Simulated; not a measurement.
**CH$_{6}$O$_{3}$Sn: geometry relaxation (part 1 of 2)**

- system: CH$_{6}$O$_{3}$Sn
- method: RKS PBE/def2-SVP

It belongs to a series of runs on one base structure; here: start relaxed. Figures and captions count atoms from 1; the log counts them from 0 in places.

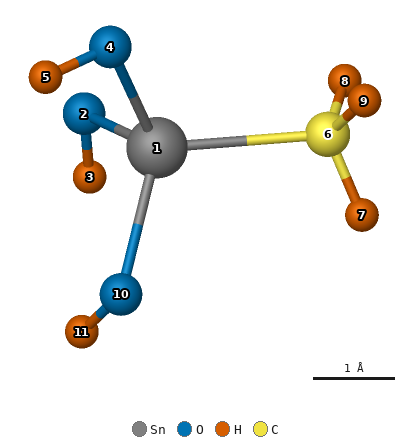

*The input geometry (ball-and-stick view, seen at a tilt; atoms are numbered from 1 in the order of the input). Sticks mark near contacts.*

Bond lengths as drawn: C–H 1.11 Å, C–Sn 2.15 Å, H–O 1.01 Å and O–Sn 1.96 Å.

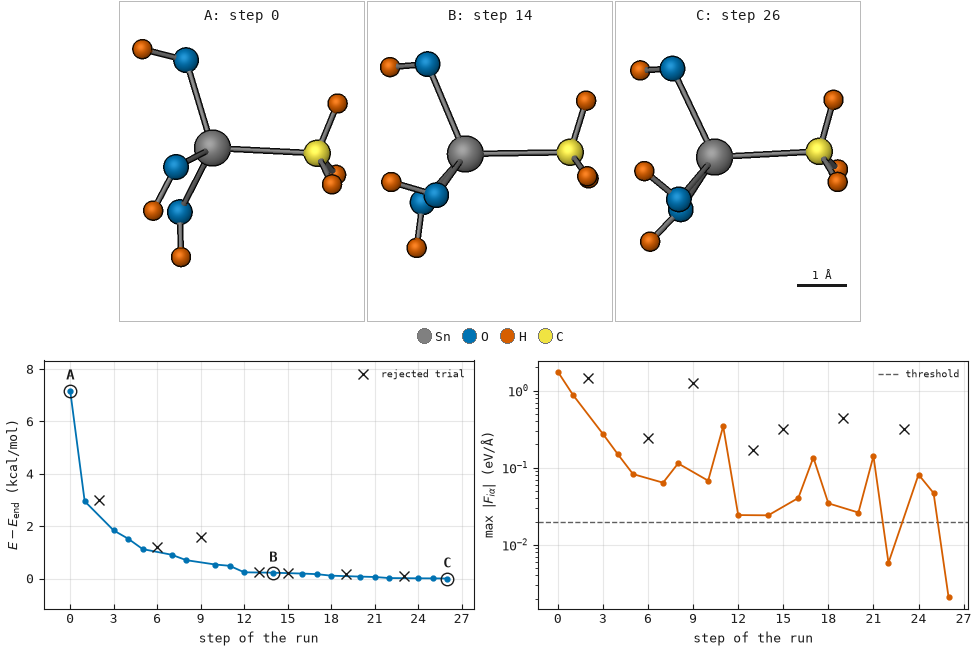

*Frames of the relaxation (ball-and-stick view, seen on its broad side) above the curves, on which the letters mark them (the first geometry is step 0 here and step 1 in the log).*

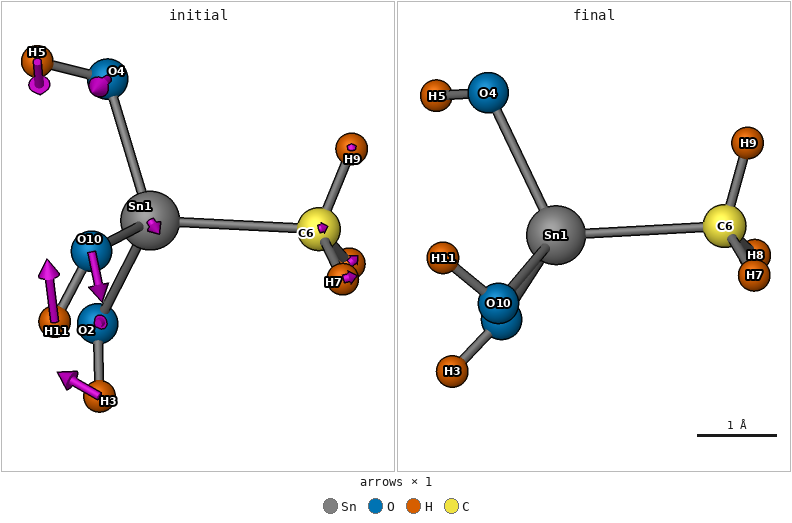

*Before (left) and after (right) the relaxation, at one scale (ball-and-stick view, seen on its broad side). The pink arrows give the displacements, at true length.*

Over 26 geometry steps the energy falls by 7.18 kcal/mol. The largest force component goes from 1.8 to 0.0021 eV/Å. The line search rejected the trial steps at points 2, 6, 9, 13, 15, 19, 23 (counted from 0) and went back. H11 moves most after the best rigid fit: 0.89 Å. Largest moves by element: H 0.89 Å, O 0.68 Å, Sn 0.24 Å, C 0.13 Å. Distances before and after: Sn1–O10 1.959 → 2.012 Å, O10–H11 1.010 → 0.978 Å, C6–H7 1.110 → 1.106 Å. Among the angles that change: O2–Sn1–O4 109.4° → 106.4°, O2–Sn1–C6 109.5° → 112.4°, O4–Sn1–O10 109.5° → 106.5°. (Atoms are counted from 1 in the order of the input.)

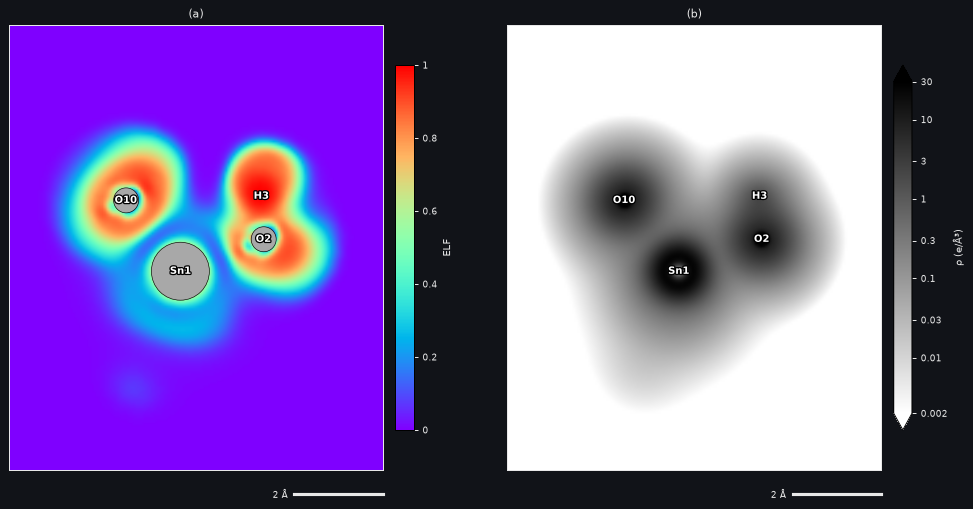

*(a) electron localisation function; (b) total electron density on the plane of atoms O2, Sn1 and O10. Grey discs, where drawn, cover atomic cores.*

The section cuts through Sn, O and H sites. Sn–O (2.01 Å): ρ is about 0.69 e/Å³ halfway; the ELF peaks at about 0.85 in the valence shell of O, 0.6 Å from its nucleus, and drops to about 0.15 between the two atoms. O–H (0.98 Å): ρ is about 3.5 e/Å³ halfway, with its minimum of 2.3 e/Å³ about 0.8 Å from O; the ELF climbs to about 1 towards the hydrogen, as it does in any bond to H; a covalent bond by its length.

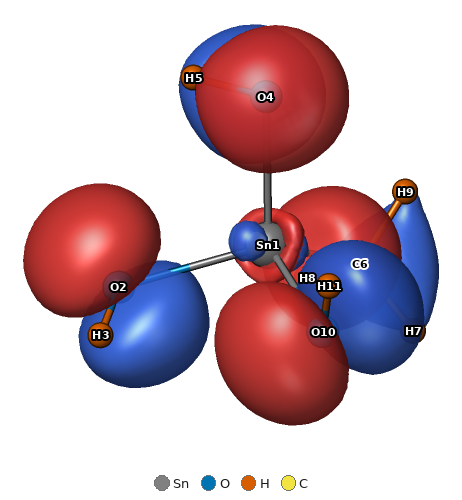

*One frontier orbital at ±0.08 Å⁻³ᐟ² (red and blue are the two phases), seen at an oblique angle.*

The HOMO, at −6.40 eV.

The input that produced these results follows, with the program's output.

Input file:
```yaml
crystal:
  periodic: [false, false, false]
  atoms:
    - { symbol: Sn, position_ang: [0.0, 0.0, 0.0] }
    - { symbol: O, position_ang: [0.0, 0.0, 1.96] }
    - { symbol: H, position_ang: [-0.9095, -0.2814, 2.2971] }
    - { symbol: O, position_ang: [1.8483, 0.0, -0.6527] }
    - { symbol: H, position_ang: [2.1646, -0.9521, -0.7693] }
    - { symbol: C, position_ang: [-1.0126, 1.7544, -0.716] }
    - { symbol: H, position_ang: [-2.0653, 1.5008, -0.9603] }
    - { symbol: H, position_ang: [-0.9943, 2.5391, 0.069] }
    - { symbol: H, position_ang: [-0.5023, 2.131, -1.6269] }
    - { symbol: O, position_ang: [-0.9232, -1.5994, -0.6527] }
    - { symbol: H, position_ang: [-1.3778, -2.065, 0.1197] }
basis:
  gaussian: { orbitals: def2-SVP }
hamiltonian:
  xc: pbe
relax:
  f_tol: 0.02
  max_steps: 40
output:
  orbitals: {}
```

Run as:
```bash
dft run input.yaml --threads 4 --pin off --max-ram 5120MiB --backend cpu --events-out ev --progress --plain --runs-dir out
```

Output:
```
The last accepted step is kept in [file] (removed where the run ends without a failure and the disk answers)
Engine: dft, aarch64-unknown-linux-gnu
Functional definition: PBE
  parameter kappa = 0.804
  parameter beta = 0.06672455060314922
  exchange = pbe_x(kappa = kappa, mu = beta*pi^2/3)
  correlation = pbe_c(beta = beta)
1226 factors; their error is unknown
mean field evaluation 1: about -13072.9873 eV, gradient 1.0e2 eV
mean field evaluation 2: about -13000.7066 eV, gradient 2.1e2 eV
mean field evaluation 4: about -13093.5024 eV, gradient 1.9e1 eV
mean field evaluation 8: about -13094.3540 eV, gradient 3.2e-1 eV
mean field evaluation 16: about -13094.3237 eV, gradient 3.0e-4 eV
mean field -13094.32367627 eV, -481.2075194517 hartree, gradient 4.6e-5 eV, S^2 0.000000; 0 other end points of the search recorded, 0 dependent functions left out
the calculation of the forces begins
reference -13094.32371962 eV, -481.2075210448 hartree; 29, 29 occupied and 83, 83 virtual orbitals, 1226 factors
relax step   1: F+E_penalty+E_count = -13094.32367627 eV  Δ(F+E_penalty+E_count) = +0.000e0 eV  max|allowed force component| = 1.754e0 eV/Å  Δτ_max = 0.0000 Å  (27 SCF iters, accepted)
these checks for a lower state are left out or cut short: starts, cluster_reference, orbital_swaps, neighbouring_geometries, increment
1226 factors; their error is unknown
mean field -13094.50693389 eV, -481.2142540447 hartree, gradient 2.4e-5 eV, S^2 0.000000; 0 other end points of the search recorded, 0 dependent functions left out
[... from here on the field's lines of each further geometry are left out, up to the last ...]
relax step   2: F+E_penalty+E_count = -13094.50693389 eV  Δ(F+E_penalty+E_count) = -1.833e-1 eV  max|allowed force component| = 8.820e-1 eV/Å  Δτ_max = 0.1919 Å  (30 SCF iters, accepted)
relax step   3: F+E_penalty+E_count = -13094.50546696 eV  Δ(F+E_penalty+E_count) = +1.467e-3 eV  max|allowed force component| = 1.453e0 eV/Å  Δτ_max = 0.1841 Å  (36 SCF iters, rejected (line search))
relax step   4: F+E_penalty+E_count = -13094.55536458 eV  Δ(F+E_penalty+E_count) = -4.843e-2 eV  max|allowed force component| = 2.735e-1 eV/Å  Δτ_max = 0.0920 Å  (30 SCF iters, accepted)
relax step   5: F+E_penalty+E_count = -13094.56908593 eV  Δ(F+E_penalty+E_count) = -1.372e-2 eV  max|allowed force component| = 1.485e-1 eV/Å  Δτ_max = 0.0999 Å  (29 SCF iters, accepted)
relax step   6: F+E_penalty+E_count = -13094.58629877 eV  Δ(F+E_penalty+E_count) = -1.721e-2 eV  max|allowed force component| = 8.255e-2 eV/Å  Δτ_max = 0.1500 Å  (35 SCF iters, accepted)
relax step   7: F+E_penalty+E_count = -13094.58220343 eV  Δ(F+E_penalty+E_count) = +4.095e-3 eV  max|allowed force component| = 2.448e-1 eV/Å  Δτ_max = 0.1396 Å  (34 SCF iters, rejected (line search))
relax step   8: F+E_penalty+E_count = -13094.59565014 eV  Δ(F+E_penalty+E_count) = -9.351e-3 eV  max|allowed force component| = 6.386e-2 eV/Å  Δτ_max = 0.0698 Å  (28 SCF iters, accepted)
relax step   9: F+E_penalty+E_count = -13094.60460822 eV  Δ(F+E_penalty+E_count) = -8.958e-3 eV  max|allowed force component| = 1.136e-1 eV/Å  Δτ_max = 0.0999 Å  (30 SCF iters, accepted)
relax step  10: F+E_penalty+E_count = -13094.56635903 eV  Δ(F+E_penalty+E_count) = +3.825e-2 eV  max|allowed force component| = 1.272e0 eV/Å  Δτ_max = 0.1465 Å  (35 SCF iters, rejected (line search))
relax step  11: F+E_penalty+E_count = -13094.61181249 eV  Δ(F+E_penalty+E_count) = -7.204e-3 eV  max|allowed force component| = 6.776e-2 eV/Å  Δτ_max = 0.0732 Å  (29 SCF iters, accepted)
relax step  12: F+E_penalty+E_count = -13094.61397453 eV  Δ(F+E_penalty+E_count) = -2.162e-3 eV  max|allowed force component| = 3.441e-1 eV/Å  Δτ_max = 0.0731 Å  (29 SCF iters, accepted)
relax step  13: F+E_penalty+E_count = -13094.62473669 eV  Δ(F+E_penalty+E_count) = -1.076e-2 eV  max|allowed force component| = 2.426e-2 eV/Å  Δτ_max = 0.1093 Å  (28 SCF iters, accepted)
relax step  14: F+E_penalty+E_count = -13094.62421638 eV  Δ(F+E_penalty+E_count) = +5.203e-4 eV  max|allowed force component| = 1.672e-1 eV/Å  Δτ_max = 0.0339 Å  (30 SCF iters, rejected (line search))
relax step  15: F+E_penalty+E_count = -13094.62539838 eV  Δ(F+E_penalty+E_count) = -6.617e-4 eV  max|allowed force component| = 2.409e-2 eV/Å  Δτ_max = 0.0165 Å  (29 SCF iters, accepted)
relax step  16: F+E_penalty+E_count = -13094.62536606 eV  Δ(F+E_penalty+E_count) = +3.232e-5 eV  max|allowed force component| = 3.153e-1 eV/Å  Δτ_max = 0.0823 Å  (29 SCF iters, rejected (line search))
relax step  17: F+E_penalty+E_count = -13094.62680190 eV  Δ(F+E_penalty+E_count) = -1.404e-3 eV  max|allowed force component| = 4.041e-2 eV/Å  Δτ_max = 0.0411 Å  (29 SCF iters, accepted)
relax step  18: F+E_penalty+E_count = -13094.62777062 eV  Δ(F+E_penalty+E_count) = -9.687e-4 eV  max|allowed force component| = 1.355e-1 eV/Å  Δτ_max = 0.0412 Å  (29 SCF iters, accepted)
relax step  19: F+E_penalty+E_count = -13094.63029869 eV  Δ(F+E_penalty+E_count) = -2.528e-3 eV  max|allowed force component| = 3.445e-2 eV/Å  Δτ_max = 0.0633 Å  (30 SCF iters, accepted)
relax step  20: F+E_penalty+E_count = -13094.62748397 eV  Δ(F+E_penalty+E_count) = +2.815e-3 eV  max|allowed force component| = 4.421e-1 eV/Å  Δτ_max = 0.0925 Å  (30 SCF iters, rejected (line search))
relax step  21: F+E_penalty+E_count = -13094.63184141 eV  Δ(F+E_penalty+E_count) = -1.543e-3 eV  max|allowed force component| = 2.617e-2 eV/Å  Δτ_max = 0.0463 Å  (29 SCF iters, accepted)
relax step  22: F+E_penalty+E_count = -13094.63247126 eV  Δ(F+E_penalty+E_count) = -6.299e-4 eV  max|allowed force component| = 1.411e-1 eV/Å  Δτ_max = 0.0462 Å  (28 SCF iters, accepted)
relax step  23: F+E_penalty+E_count = -13094.63425917 eV  Δ(F+E_penalty+E_count) = -1.788e-3 eV  max|allowed force component| = 5.831e-3 eV/Å  Δτ_max = 0.0478 Å  (29 SCF iters, accepted)
relax step  24: F+E_penalty+E_count = -13094.63162394 eV  Δ(F+E_penalty+E_count) = +2.635e-3 eV  max|allowed force component| = 3.215e-1 eV/Å  Δτ_max = 0.0878 Å  (30 SCF iters, rejected (line search))
relax step  25: F+E_penalty+E_count = -13094.63467010 eV  Δ(F+E_penalty+E_count) = -4.109e-4 eV  max|allowed force component| = 8.142e-2 eV/Å  Δτ_max = 0.0417 Å  (28 SCF iters, accepted)
relax step  26: F+E_penalty+E_count = -13094.63479991 eV  Δ(F+E_penalty+E_count) = -1.298e-4 eV  max|allowed force component| = 4.690e-2 eV/Å  Δτ_max = 0.0153 Å  (29 SCF iters, accepted)
the calculation of the forces begins
reference -13094.63505342 eV, -481.2189623509 hartree; 29, 29 occupied and 83, 83 virtual orbitals, 1226 factors
relax step  27: F+E_penalty+E_count = -13094.63501038 eV  Δ(F+E_penalty+E_count) = -2.105e-4 eV  max|allowed force component| = 2.080e-3 eV/Å  Δτ_max = 0.0108 Å  (30 SCF iters, accepted)
1226 factors; their error is unknown
mean field evaluation 224: about -13094.6350 eV, gradient 1.6e-5 eV
mean field -13094.63501038 eV, -481.2189607689 hartree, gradient 1.4e-5 eV, S^2 0.000000; 1 other end points of the search recorded, 0 dependent functions left out
the calculation of the forces begins
reference -13094.63505342 eV, -481.2189623509 hartree; 29, 29 occupied and 83, 83 virtual orbitals, 1226 factors
Total energy: -13094.63505342 eV, -481.2189623509 hartree
Atom 0 at    -0.238189     0.042183     0.023874 Å, force    -0.000731     0.001352    -0.002080 eV/Å
Atom 1 at     0.060946     0.187048     2.008191 Å, force    -0.001042    -0.000143     0.001087 eV/Å
Atom 2 at    -0.361994    -0.588851     2.427251 Å, force     0.000617     0.000537    -0.000537 eV/Å
Atom 3 at     1.535990    -0.455941    -0.783305 Å, force     0.000032     0.000267     0.000921 eV/Å
Atom 4 at     2.155405    -0.632259    -0.047289 Å, force    -0.000118     0.000315    -0.000218 eV/Å
Atom 5 at    -1.038885     1.846584    -0.817319 Å, force     0.000308    -0.000153    -0.000025 eV/Å
Atom 6 at    -2.095711     1.668374    -1.088448 Å, force    -0.000305    -0.000595     0.001171 eV/Å
Atom 7 at    -0.964960     2.649922    -0.061476 Å, force     0.001601    -0.000362     0.000623 eV/Å
Atom 8 at    -0.449153     2.106843    -1.715436 Å, force    -0.000013    -0.000791    -0.000706 eV/Å
Atom 9 at    -1.457104    -1.533792    -0.255394 Å, force    -0.000871    -0.001550    -0.000117 eV/Å
Atom 10 at    -0.918445    -2.262712    -0.622749 Å, force     0.000522     0.001123    -0.000120 eV/Å
Dipole moment:    -0.018176     0.035331    -0.015263 e Å
```

Trajectory as extended XYZ (Å, eV, eV/Å), 27 frames, from step=1 to step=27:
```
11
Properties=species:S:1:pos:R:3:forces:R:3 step=1 energy=-13094.32368
Sn    0.0000    0.0000    0.0000   -0.4947   1.3302  -0.6238
O     0.0000    0.0000    1.9600   -1.2083  -0.5964   1.7270
H    -0.9095   -0.2814    2.2971    1.3163   0.4313  -0.4205
O     1.8483    0.0000   -0.6527    1.2284  -1.4324  -0.4252
H     2.1646   -0.9521   -0.7693   -0.4219   1.3412   0.2072
C    -1.0126    1.7544   -0.7160   -0.0316   0.3035  -0.1597
H    -2.0653    1.5008   -0.9603    0.1366  -0.0411   0.0228
H    -0.9943    2.5391    0.0690    0.0302  -0.1103  -0.0672
H    -0.5023    2.1310   -1.6269   -0.0569  -0.0349   0.0966
O    -0.9232   -1.5994   -0.6527   -1.1880  -1.7545   0.7752
H    -1.3778   -2.0650    0.1197    0.6899   0.5634  -1.1324
11
Properties=species:S:1:pos:R:3:forces:R:3 step=2 energy=-13094.50693
Sn   -0.0708    0.0317   -0.0217    0.0283   0.0260   0.0183
O     0.0206   -0.0697    1.9916   -0.5007  -0.1722   0.2358
H    -0.8772   -0.2601    2.3628    0.5277   0.1450  -0.2451
O     1.8142   -0.0251   -0.6774    0.2690  -0.5728  -0.0455
H     2.1346   -0.9630   -0.6920   -0.2583   0.6126   0.0606
C    -1.0139    1.8238   -0.7513   -0.1019   0.0440   0.0087
H    -2.0634    1.5640   -0.9901    0.0207   0.0576  -0.0102
H    -0.9829    2.5865    0.0514   -0.0071  -0.0494  -0.0371
H    -0.5032    2.2055   -1.6561    0.0450  -0.0974   0.0537
O    -0.9712   -1.6508   -0.6642   -0.4548  -0.6973   0.8428
H    -1.2589   -2.2155    0.1149    0.4322   0.7038  -0.8820
11
Properties=species:S:1:pos:R:3:forces:R:3 step=3 energy=-13094.50547 accepted=F
Sn   -0.1039    0.0295   -0.0312   -0.0705  -0.0876   0.1168
O     0.0253   -0.1135    1.9829   -0.4849  -0.1027   0.1303
H    -0.8844   -0.1893    2.3650    0.5065   0.0765  -0.2328
O     1.7793   -0.0367   -0.7012    0.1346  -0.3301   0.0197
H     2.0973   -0.9684   -0.6534   -0.1307   0.3841  -0.0026
C    -1.0318    1.8344   -0.7435    0.0044   0.0396  -0.0924
H    -2.0898    1.6429   -1.0144    0.1251  -0.0331   0.0228
H    -0.9724    2.5943    0.0592   -0.0005  -0.0180  -0.0337
H    -0.4597    2.1717   -1.6307   -0.0669   0.0131   0.0580
O    -1.0380   -1.6406   -0.6746   -0.1781  -1.1664   1.4533
H    -1.0939   -2.2970    0.1098    0.1610   1.2248  -1.4395
11
Properties=species:S:1:pos:R:3:forces:R:3 step=4 energy=-13094.55537
Sn   -0.0928    0.0257   -0.0292   -0.0182   0.0742  -0.0879
O     0.0647   -0.1452    1.9729   -0.1897  -0.0610   0.0928
H    -0.8344   -0.2016    2.3611    0.1632   0.0384  -0.0398
O     1.7897   -0.0267   -0.6994    0.0454  -0.1749   0.0028
H     2.1223   -0.9441   -0.6028   -0.0190   0.1682  -0.0125
C    -1.0317    1.8273   -0.7541    0.0565  -0.1544   0.0784
H    -2.0734    1.5821   -1.0273   -0.0272   0.0339  -0.0237
H    -1.0030    2.5766    0.0568   -0.0247   0.0525  -0.0064
H    -0.4703    2.1862   -1.6347    0.0201   0.0159  -0.0208
O    -1.0538   -1.6265   -0.6721   -0.1108  -0.1634   0.2735
H    -1.1894   -2.2265    0.0964    0.1043   0.1705  -0.2563
11
Properties=species:S:1:pos:R:3:forces:R:3 step=5 energy=-13094.56909
Sn   -0.0941    0.0295   -0.0344   -0.1485  -0.0316   0.0137
O     0.0530   -0.1969    1.9634    0.0139   0.0119   0.0699
H    -0.8425   -0.1897    2.3582    0.0649   0.0207  -0.0460
O     1.7776   -0.0337   -0.7377    0.0143  -0.1091   0.0322
H     2.1429   -0.9292   -0.5860   -0.0091   0.0993  -0.0059
C    -1.0278    1.8296   -0.7553    0.0609  -0.0635   0.0096
H    -2.0638    1.5918   -1.0575   -0.0084  -0.0048  -0.0006
H    -1.0204    2.5790    0.0569   -0.0141   0.0273  -0.0065
H    -0.4482    2.1966   -1.6218    0.0108   0.0198   0.0001
O    -1.1336   -1.5941   -0.6214   -0.0415  -0.1060   0.0728
H    -1.1151   -2.2556    0.1035    0.0568   0.1361  -0.1393
11
Properties=species:S:1:pos:R:3:forces:R:3 step=6 energy=-13094.58630
Sn   -0.1552    0.0032   -0.0091   -0.0482   0.0461   0.0182
O     0.1145   -0.2211    1.9772    0.0681  -0.0021  -0.0389
H    -0.7444   -0.1274    2.4318   -0.0445  -0.0003   0.0155
O     1.6870   -0.0352   -0.7807    0.0596  -0.0825  -0.0010
H     2.1555   -0.8427   -0.4960    0.0475  -0.0077   0.0098
C    -1.0195    1.8113   -0.7606   -0.0748   0.0316   0.0218
H    -2.0338    1.5929   -1.1390   -0.0248   0.0054  -0.0236
H    -1.0629    2.5652    0.0455   -0.0078   0.0247   0.0194
H    -0.3684    2.1691   -1.5782    0.0211   0.0068  -0.0207
O    -1.2733   -1.5627   -0.6011    0.0090  -0.0419   0.0544
H    -1.0715   -2.3252   -0.0220   -0.0052   0.0200  -0.0549
```

Cost: the PBE/def2-SVP relaxation behind this (11 atoms in its input) took 35 s of wall time on 4 threads of Arm Neoverse V1, with a peak memory of 0.16 GiB. The host was shared with other jobs. The program was a development build.
